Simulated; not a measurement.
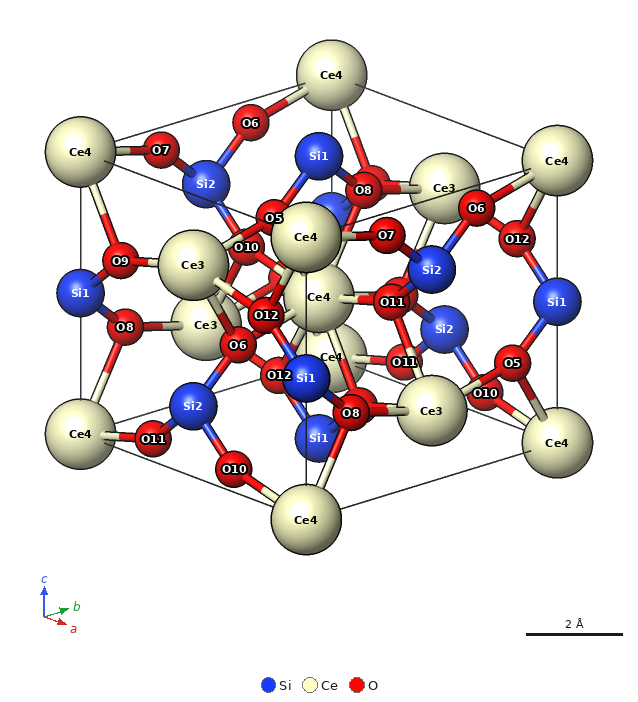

Figure 1. The input geometry (ball-and-stick view of the cell 2 times as large as that of the calculation, set on its symmetry axes, seen at an oblique angle; atoms are numbered from 1 in the order of the input).

## CeSiO4: geometry relaxation (part 1 of 2)

System: CeSiO4 (12 atoms in the cell).
Method: DFT r2SCAN, scalar-relativistic, plane waves, PAW, no spin polarisation.

Figures and captions count atoms from 1; the log counts them from 0 in places.

### The program's output
```
band count auto-derived: 59 (N_el = 80.0; filled up to band 40; 52 by the electrons, moments and atoms)
Engine: dft, aarch64-unknown-linux-gnu
Pseudopotentials: kind: paw
Pseudopotential: Si, paw, valence charge 4, recommended cutoff 500 eV (meta_gga), Si.paw
Pseudopotential: Ce, paw, valence charge 12, recommended cutoff 500 eV (meta_gga), Ce.paw
Pseudopotential: O, paw, valence charge 6, recommended cutoff 500 eV (meta_gga), O.paw
Functional definition: r2SCAN
  parameter k0 = 0.174
  parameter k1 = 0.065
  parameter a1 = 4.9479
  exchange = r2scan_x(k0 = k0, k1 = k1, a1 = a1)
  correlation = r2scan_c
this run first makes a single point of its starting geometry, whose open f shells choose their order, for its own SCFs to start from. `scf.lower_state_search: off` leaves that single point out
Crystal: 12 atoms, lattice volume = 156.157 Å³
Basis set: ecut = 500 eV, 3951 PW (Γ), exchange–correlation on 180×180×180 points (64 copies of the dense FFT grid, shifted against one another)
Bands: 59, of which v1, the nominal top of the filled ones, is band 40 counted from 1 (39 counted from 0)
Symmetry: 16 space group operations
Space group: I41/amd (ITA 141), of the structure as read, at distance tolerance 5.4e-5 Å
k-points: 13 of 64
Non-local potential: Si, projectors of the file, l = 0: 2, l = 1: 2, l = 2: 2
Non-local potential: Ce, projectors of the file, l = 0: 3, l = 1: 2, l = 2: 2, l = 3: 3
Non-local potential: O, projectors of the file, l = 0: 2, l = 1: 2, l = 2: 1
PAW form: soft (Blöchl's): semilocal exchange-correlation on the pseudo side does not see the compensation charge
PAW frozen core: Si, regenerated for the run's functional (the file was generated under x = pbe(κ = 0.804, μ = 0.2195149727645171), c = pbe(β = 0.06672455060314922))
PAW frozen core: Ce, regenerated for the run's functional (the file was generated under x = pbe(κ = 0.804, μ = 0.2195149727645171), c = pbe(β = 0.06672455060314922))
PAW frozen core: O, regenerated for the run's functional (the file was generated under x = pbe(κ = 0.804, μ = 0.2195149727645171), c = pbe(β = 0.06672455060314922))
PAW one-centre angular grid: Si, 302 points (default); XC on 160 Gauss nodes
PAW one-centre angular grid: Ce, 2702 points (default); XC on 160 Gauss nodes
PAW one-centre angular grid: O, 302 points (default); XC on 160 Gauss nodes
Initial density: superposition of atomic densities (chi_scale 0.1, normalization cell, long waves kept (reshape's long-wave potential 0.01 eV rms))
Initial wavefunctions: pseudopotential atomic-orbital guess
Functional: x = r2scan, c = r2scan; τ floored in thin density (d = 2e-4 eV/Å³)
SCF iter   1: F=—  HF=-19033.279181 eV  |F-HF|=—  |Δ(HF+E_count)|=         —  Δρ=1.73e-1  dr2=3.04e1  dr2_τ=2.15e0  ethr=3.10e-3  ⟨swp⟩=6.2  Hψ=3027  notcnv=0
preconditioner: auto → Resta (q_TF=auto, 2.441 Å⁻¹)  ε∞=4.2  [insulator: Δε(μ)=5.937 eV  Ē_g=14.498 eV  σ=0.050 eV  W_gap=1.00  n_scr=42 (ndim 8)  ℏωp=25.9 eV  f_vac=0.001  D(μ)=0.00/eV (n_scr^D=0)  ε∞_Penn≈4.2]
SCF iter   2: F=—  HF=-19026.200680 eV  |F-HF|=—  |Δ(HF+E_count)|=         —  Δρ=7.23e-2  dr2=3.86e0  dr2_τ=1.29e0  ethr=3.10e-3  ⟨swp⟩=4.2  Hψ=1997  notcnv=0  defer=78
Mixer restart at iter 2: flushing history
SCF iter   3: F=—  HF=-19025.720455 eV  |F-HF|=—  |Δ(HF+E_count)|=   4.80e-1  Δρ=3.47e-2  dr2=1.09e0  dr2_τ=1.55e-1  ethr=3.10e-3  ⟨swp⟩=2.0  Hψ=1287  notcnv=0  defer=78
SCF iter   4: F=—  HF=-19025.677580 eV  |F-HF|=—  |Δ(HF+E_count)|=   4.29e-2  Δρ=1.09e-2  dr2=1.63e-1  dr2_τ=2.39e-2  ethr=1.37e-3  ⟨swp⟩=2.4  Hψ=1338  notcnv=0  defer=78
SCF iter   5: F=—  HF=-19025.523247 eV  |F-HF|=—  |Δ(HF+E_count)|=   1.54e-1  Δρ=3.31e-3  dr2=1.61e-2  dr2_τ=3.56e-3  ethr=2.03e-4  ⟨swp⟩=2.3  Hψ=1424  notcnv=0  defer=80
SCF iter   6: F=—  HF=-19025.510309 eV  |F-HF|=—  |Δ(HF+E_count)|=   1.29e-2  Δρ=7.35e-4  dr2=7.51e-4  dr2_τ=1.28e-4  ethr=2.02e-5  ⟨swp⟩=2.0  Hψ=1477  notcnv=0  defer=84
SCF iter   7: F=—  HF=-19025.510528 eV  |F-HF|=—  |Δ(HF+E_count)|=         —  Δρ=6.21e-4  dr2=2.02e-4  dr2_τ=2.29e-5  ethr=9.38e-7  ⟨swp⟩=2.0  Hψ=1378  notcnv=0  defer=84
Mixer restart at iter 7: flushing history
iteration 7: the lowest order of the open f orbitals that was found in this iteration's bands is taken; no other order was found there
SCF iter   8: F=—  HF=-19025.510931 eV  |F-HF|=—  |Δ(HF+E_count)|=         —  Δρ=1.41e-4  dr2=2.59e-5  dr2_τ=2.54e-6  ethr=2.52e-7  ⟨swp⟩=2.8  Hψ=1312  notcnv=0  defer=84
Mixer restart at iter 8: flushing history
SCF iter   9: F=—  HF=-19025.510891 eV  |F-HF|=—  |Δ(HF+E_count)|=   4.00e-5  Δρ=6.76e-5  dr2=5.77e-6  dr2_τ=1.31e-6  ethr=3.24e-8  ⟨swp⟩=2.0  Hψ=1308  notcnv=0  defer=84
SCF iter  10: F=—  HF=-19025.510891 eV  |F-HF|=—  |Δ(HF+E_count)|=   3.02e-7  Δρ=5.40e-5  dr2=3.98e-6  dr2_τ=4.55e-7  ethr=7.21e-9  ⟨swp⟩=2.0  Hψ=1261  notcnv=0  defer=84
SCF iter  11: F=—  HF=-19025.510886 eV  |F-HF|=—  |Δ(HF+E_count)|=   4.59e-6  Δρ=6.29e-6  dr2=5.52e-8  dr2_τ=7.08e-9  ethr=4.97e-9  ⟨swp⟩=2.0  Hψ=1282  notcnv=0  defer=84
SCF iter  12: F=-19025.510886 eV  HF=-19025.510886 eV  |F-HF|=4.58e-9  |Δ(HF+E_count)|=   3.82e-8  Δρ=1.69e-6  dr2=6.17e-9  dr2_τ=1.31e-10  ethr=6.90e-11  ⟨swp⟩=1.1  Hψ=2118  notcnv=0
SCF 1 converged in 12 iterations: F = -19025.510886 eV  dr2 = 6.17e-9
  greatest PAW one-centre occupation: 0.957 electrons in one spin orbital (limit 2), on the Ce atom at site 3 (counted from 0), in its partial waves of l = 0
this run first made a single point of its starting geometry. It occupied open shells automatically (`scf.initial_density.shell_occupations`). This run's own SCFs start from that state's density.
Initial density: read from a saved state, or passed on in memory by an earlier SCF of this step, an earlier step, the calling program or the single point that the run made first
iter 1 solved again at ethr=1.39e-6 eV; its pass at ethr=3.10e-3 eV (dr2=1.11e-3 eV) is discarded
SCF iter   1: F=—  HF=-19025.510947 eV  |F-HF|=—  |Δ(HF+E_count)|=         —  Δρ=2.56e-6  dr2=1.30e-8  dr2_τ=4.55e-10  ethr=1.39e-6  ⟨swp⟩=3.3  Hψ=5237  notcnv=0
eigensolver tolerance schedule: the retry pair's looser diagonalisation over-reported the residual by 85234.30 of it (diagonalisation noise at an unbounded share of the residual, at the tolerance the schedule requests for it); recorded, not acted on — ethr = c·dr2/N_el stays at c = 1.0e-1
preconditioner: auto → Resta (q_TF=auto, 2.441 Å⁻¹)  ε∞=6.3  [insulator: Δε(μ)=1.763 eV  Ē_g=11.304 eV  σ=0.050 eV  W_gap=1.00  n_scr=42 (ndim 8)  ℏωp=25.9 eV  f_vac=0.036  D(μ)=0.00/eV (n_scr^D=0)  ε∞_Penn≈6.3]
SCF iter   2: F=—  HF=-19025.510886 eV  |F-HF|=—  |Δ(HF+E_count)|=   6.06e-5  Δρ=2.42e-6  dr2=1.11e-8  dr2_τ=7.51e-10  ethr=1.63e-11  ⟨swp⟩=9.4  Hψ=3819  notcnv=0
SCF iter   3: F=-19025.510886 eV  HF=-19025.510886 eV  |F-HF|=1.93e-10  |Δ(HF+E_count)|=   1.20e-9  Δρ=6.65e-7  dr2=9.18e-10  dr2_τ=6.99e-11  ethr=1.39e-11  ⟨swp⟩=2.0  Hψ=2104  notcnv=0
SCF 2 converged in 3 iterations: F = -19025.510886 eV  dr2 = 9.18e-10
relax step   1: F+E_penalty+E_count = -19025.51088620 eV  Δ(F+E_penalty+E_count) = +0.000e0 eV  max|allowed force component| = 2.852e-1 eV/Å  Δτ_max = 0.0000 Å  P = -4.450 GPa  Ω = 156.157 Å³  fix = [volume]  reactions: volume -4.450 GPa  (3 SCF iters, dr2 threshold 1.00e-7 eV, accepted)
Initial density: handed on by an earlier stage of this run
Initial wavefunctions: those handed on with the density
iter 1 solved again at ethr=3.64e-6 eV; its pass at ethr=3.10e-3 eV (dr2=2.91e-3 eV) is discarded
SCF iter   1: F=—  HF=-19025.520419 eV  |F-HF|=—  |Δ(HF+E_count)|=         —  Δρ=1.10e-3  dr2=2.97e-3  dr2_τ=7.66e-3  ethr=3.64e-6  ⟨swp⟩=1.9  Hψ=2670  notcnv=0
preconditioner: auto → Resta (q_TF=auto, 2.441 Å⁻¹)  ε∞=6.2  [insulator: Δε(μ)=1.767 eV  Ē_g=11.310 eV  σ=0.050 eV  W_gap=1.00  n_scr=42 (ndim 8)  ℏωp=25.9 eV  f_vac=0.037  D(μ)=0.00/eV (n_scr^D=0)  ε∞_Penn≈6.2]
SCF iter   2: F=—  HF=-19025.520463 eV  |F-HF|=—  |Δ(HF+E_count)|=   4.46e-5  Δρ=1.17e-3  dr2=2.23e-3  dr2_τ=1.26e-4  ethr=3.64e-6  ⟨swp⟩=2.0  Hψ=1261  notcnv=0
SCF iter   3: F=—  HF=-19025.520196 eV  |F-HF|=—  |Δ(HF+E_count)|=   2.67e-4  Δρ=3.48e-4  dr2=3.08e-4  dr2_τ=1.02e-5  ethr=2.79e-6  ⟨swp⟩=2.0  Hψ=949  notcnv=0
SCF iter   4: F=—  HF=-19025.520055 eV  |F-HF|=—  |Δ(HF+E_count)|=   1.41e-4  Δρ=7.58e-5  dr2=1.12e-5  dr2_τ=6.29e-7  ethr=3.85e-7  ⟨swp⟩=2.0  Hψ=1125  notcnv=0
SCF iter   5: F=—  HF=-19025.520055 eV  |F-HF|=—  |Δ(HF+E_count)|=   2.97e-7  Δρ=3.11e-5  dr2=1.41e-6  dr2_τ=6.66e-8  ethr=1.40e-8  ⟨swp⟩=2.5  Hψ=1222  notcnv=0
SCF iter   6: F=-19025.520055 eV  HF=-19025.520055 eV  |F-HF|=4.36e-8  |Δ(HF+E_count)|=   2.53e-8  Δρ=6.61e-6  dr2=9.42e-8  dr2_τ=8.26e-9  ethr=1.50e-9  ⟨swp⟩=6.5  Hψ=3190  notcnv=0
SCF 3 converged in 6 iterations: F = -19025.520055 eV  dr2 = 9.42e-8
relax step   2: F+E_penalty+E_count = -19025.52005510 eV  Δ(F+E_penalty+E_count) = -9.169e-3 eV  max|allowed force component| = 1.361e-1 eV/Å  Δτ_max = 0.0044 Å  P = -4.043 GPa  Ω = 156.157 Å³  energy of the carried Pulay correction = +3.898e-16 eV  fix = [volume]  reactions: volume -4.043 GPa  (6 SCF iters, dr2 threshold 1.20e-6 eV, accepted)
iter 1 solved again at ethr=4.94e-6 eV; its pass at ethr=3.10e-3 eV (dr2=3.95e-3 eV) is discarded
SCF iter   1: F=—  HF=-19025.523002 eV  |F-HF|=—  |Δ(HF+E_count)|=         —  Δρ=1.32e-3  dr2=4.14e-3  dr2_τ=1.13e-2  ethr=4.94e-6  ⟨swp⟩=2.0  Hψ=3371  notcnv=0
preconditioner: auto → Resta (q_TF=auto, 2.441 Å⁻¹)  ε∞=6.2  [insulator: Δε(μ)=1.766 eV  Ē_g=11.310 eV  σ=0.050 eV  W_gap=1.00  n_scr=42 (ndim 8)  ℏωp=25.9 eV  f_vac=0.038  D(μ)=0.00/eV (n_scr^D=0)  ε∞_Penn≈6.2]
SCF iter   2: F=—  HF=-19025.523715 eV  |F-HF|=—  |Δ(HF+E_count)|=   7.13e-4  Δρ=1.31e-3  dr2=2.86e-3  dr2_τ=1.54e-4  ethr=4.94e-6  ⟨swp⟩=2.0  Hψ=1289  notcnv=0
SCF iter   3: F=—  HF=-19025.523378 eV  |F-HF|=—  |Δ(HF+E_count)|=   3.37e-4  Δρ=5.00e-4  dr2=5.93e-4  dr2_τ=2.25e-5  ethr=3.57e-6  ⟨swp⟩=2.0  Hψ=1025  notcnv=0
SCF iter   4: F=—  HF=-19025.523183 eV  |F-HF|=—  |Δ(HF+E_count)|=   1.95e-4  Δρ=1.52e-4  dr2=4.50e-5  dr2_τ=1.41e-6  ethr=7.42e-7  ⟨swp⟩=2.2  Hψ=1081  notcnv=0
SCF iter   5: F=—  HF=-19025.523183 eV  |F-HF|=—  |Δ(HF+E_count)|=   4.57e-7  Δρ=5.20e-5  dr2=3.61e-6  dr2_τ=1.89e-7  ethr=5.63e-8  ⟨swp⟩=2.2  Hψ=1176  notcnv=0
SCF iter   6: F=-19025.523184 eV  HF=-19025.523184 eV  |F-HF|=9.82e-8  |Δ(HF+E_count)|=   6.49e-7  Δρ=1.02e-5  dr2=2.19e-7  dr2_τ=1.46e-8  ethr=1.45e-9  ⟨swp⟩=7.9  Hψ=3292  notcnv=0
SCF 4 converged in 6 iterations: F = -19025.523184 eV  dr2 = 2.19e-7
relax step   3: F+E_penalty+E_count = -19025.52318367 eV  Δ(F+E_penalty+E_count) = -3.129e-3 eV  max|allowed force component| = 4.492e-3 eV/Å  Δτ_max = 0.0051 Å  P = -3.497 GPa  Ω = 156.157 Å³  energy of the carried Pulay correction = +7.795e-17 eV  fix = [volume]  reactions: volume -3.497 GPa  (6 SCF iters, dr2 threshold 1.16e-6 eV, accepted)
Initial wavefunctions: pseudopotential atomic-orbital guess (no wavefunctions were taken with the density)
iter 1 solved again at ethr=1.45e-6 eV; its pass at ethr=3.10e-3 eV (dr2=1.16e-3 eV) is discarded
SCF iter   1: F=—  HF=-19025.523247 eV  |F-HF|=—  |Δ(HF+E_count)|=         —  Δρ=4.82e-5  dr2=2.77e-7  dr2_τ=7.66e-8  ethr=1.45e-6  ⟨swp⟩=3.3  Hψ=5308  notcnv=0
eigensolver tolerance schedule: the retry pair's looser diagonalisation over-reported the residual by 4177.39 of it (diagonalisation noise at an unbounded share of the residual, at the tolerance the schedule requests for it); recorded, not acted on — ethr = c·dr2/N_el stays at c = 1.0e-1
preconditioner: auto → Resta (q_TF=auto, 2.441 Å⁻¹)  ε∞=6.3  [insulator: Δε(μ)=1.747 eV  Ē_g=11.296 eV  σ=0.050 eV  W_gap=1.00  n_scr=42 (ndim 8)  ℏωp=25.9 eV  f_vac=0.038  D(μ)=0.00/eV (n_scr^D=0)  ε∞_Penn≈6.3]
SCF iter   2: F=—  HF=-19025.523197 eV  |F-HF|=—  |Δ(HF+E_count)|=   5.00e-5  Δρ=2.55e-5  dr2=2.01e-7  dr2_τ=4.14e-7  ethr=3.47e-10  ⟨swp⟩=3.0  Hψ=1445  notcnv=0
SCF iter   3: F=—  HF=-19025.523199 eV  |F-HF|=—  |Δ(HF+E_count)|=   1.35e-6  Δρ=1.65e-5  dr2=8.89e-8  dr2_τ=1.76e-7  ethr=2.51e-10  ⟨swp⟩=2.0  Hψ=1180  notcnv=0
SCF iter   4: F=—  HF=-19025.523199 eV  |F-HF|=—  |Δ(HF+E_count)|=   9.32e-7  Δρ=4.88e-6  dr2=1.37e-8  dr2_τ=1.38e-8  ethr=1.11e-10  ⟨swp⟩=2.7  Hψ=1095  notcnv=0
SCF iter   5: F=-19025.523200 eV  HF=-19025.523200 eV  |F-HF|=7.28e-11  |Δ(HF+E_count)|=   8.09e-8  Δρ=7.16e-7  dr2=1.48e-9  dr2_τ=4.44e-11  ethr=2.40e-12  ⟨swp⟩=3.8  Hψ=3042  notcnv=0
SCF 5 converged in 5 iterations: F = -19025.523200 eV  dr2 = 1.48e-9
relax step   4: F+E_penalty+E_count = -19025.52319953 eV  Δ(F+E_penalty+E_count) = -1.585e-5 eV  max|allowed force component| = 4.576e-3 eV/Å  Δτ_max = 0.0000 Å  P = -3.498 GPa  Ω = 156.157 Å³  fix = [volume]  reactions: volume -3.498 GPa  stress off target by 1.33e-1 GPa on what of the cell is left free  SCF on the basis re-selected at this cell (its energy is not comparable with the rows above)  (5 SCF iters)
```

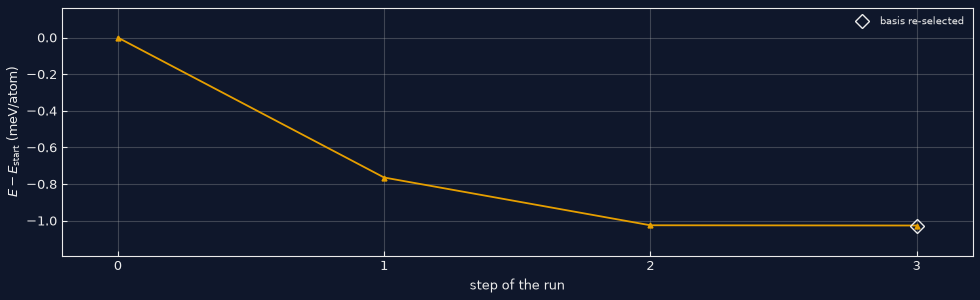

Figure 2. Progress of the relaxation, step by step (the first geometry is step 0 here and step 1 in the log). The largest moves relative to the cell, 0.009 Å, are those of 8 atoms (O5, O6, O7, O8 and others). Ce and Si stay in place. Distances before and after: Ce3–O12 2.324 → 2.337 Å, Ce3–O10 2.427 → 2.418 Å, Si1–O12 1.648 → 1.639 Å. The space group stays I4_1/amd (No. 141). Over 2 geometry steps the energy falls by 1.0 meV per atom. Largest force component: 0.29 eV/Å at the start, 0.0046 eV/Å at the end. Pressure: −4.45 GPa at the start and −3.50 GPa at the end. A last SCF at the same geometry on a re-selected plane-wave basis shifts the energy by next to nothing (0.0 meV per atom). (Atoms are counted from 1 in the order of the input.)

Time and hardware: the r2SCAN fixed-volume relaxation behind this (12 atoms in its input) took 33 s (wall time) on 4 threads of Arm Neoverse V1, with a peak memory of 1 GiB. The command was `dft run input.yaml --threads 4 --pin off --max-ram 8192MiB --backend cpu --events-out ev --progress --plain --runs-dir out`. The host was shared with other jobs. The program was a development build.
